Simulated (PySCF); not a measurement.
**C₄H₉NOSi₂ (SMILES O=C[C+]=[C][SiH2]NC[SiH3]) (charge +1, doublet): density, localisation and related maps**

The calculation's input:

```
{"job": {"kind": "epr", "basis": "pcH-1"}, "charge": 1, "multiplicity": 2}
O      2.127377     2.651562     1.318333
C      2.818179     1.737414     0.963673
C      2.262714     0.525038     0.425363
C      1.663998    -0.436219    -0.001250
Si     0.691803    -1.884278    -0.644139
N     -0.863866    -1.120305    -1.069468
C     -1.885832    -0.757070    -0.233764
Si    -1.662192     1.198425     0.446117
H      3.919122     1.746364     1.020417
H      0.394854    -2.806797     0.443274
H      1.195590    -2.369016    -1.918187
H     -0.993126    -0.832103    -2.030148
H     -2.858081    -0.720193    -0.717987
H     -1.899186    -1.337314     0.683105
H     -1.384385     1.912176    -0.796531
H     -2.983597     1.422686     1.022592
H     -0.550371     1.081658     1.377613
```

Run with:

```sh
OMP_NUM_THREADS=1 python probes_run.py task.json out
```

Geometry: GFN2-xTB.

All numbers below come from PySCF 2.14.0, density-fitted response routines, UKS B3LYP, pcH-1 on C H N O Si, non-relativistic, mean-field spin-orbit, GIAO.

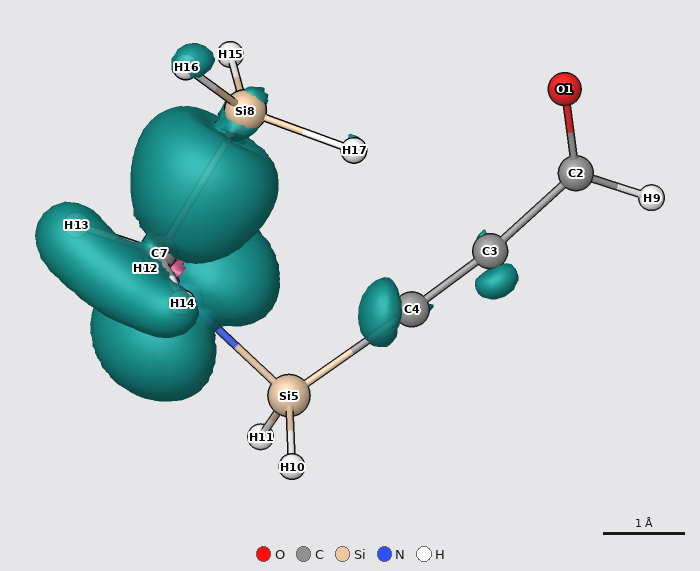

Figure 1. Isosurfaces of the spin density at +0.02 (teal) and −0.02 e/Å³ (pink), seen at a tilt.

Question: Describe the spin distribution.

Answer: The unpaired spin (1 electron) lies mostly on N6 (about 0.5), C7 (about 0.2) and Si8 (about 0.2), in electrons by Hirshfeld's partition.

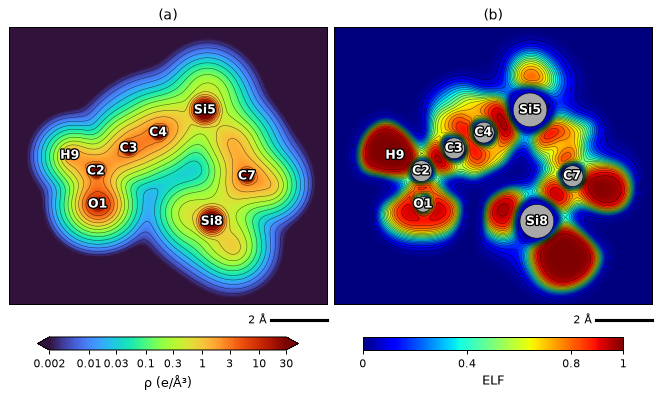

Figure 2. (a) electron density; (b) electron localisation function on the plane of atoms C3, C2 and H9. Grey discs cover the atomic cores in the ELF map.

Question: Read the bonding off the picture.

Answer:
- Atoms in the plane: O, C, Si and H.
- C–O (1.20 Å): the density is about 3.4 e/Å³ at the midpoint; the ELF peaks at about 0.85 between the atoms (a multiple bond).
- C–C (1.21 Å): the density is about 2.8 e/Å³ at the midpoint; the ELF peaks at about 0.85 between the atoms: a multiple bond.
- C–Si (1.86 Å): ρ at the midpoint is about 0.93 e/Å³; the ELF peaks at about 0.95 between the atoms, as expected for localised, covalent bonding.
- C–Si (2.08 Å): the density is about 0.6 e/Å³ at the midpoint, with its minimum of 0.52 e/Å³ about 1.3 Å from C; the ELF peaks at about 0.95 between the atoms, as expected for a shared electron pair.
- The ELF also peaks beside O1, away from the bonds: non-bonding electrons, paired or unpaired.

Timing: the PySCF run behind this (17 atoms in its input) needed 1.8 min (wall time) on one thread of Arm Neoverse V2, with a peak memory of 1.2 GiB. The host was shared with other jobs.
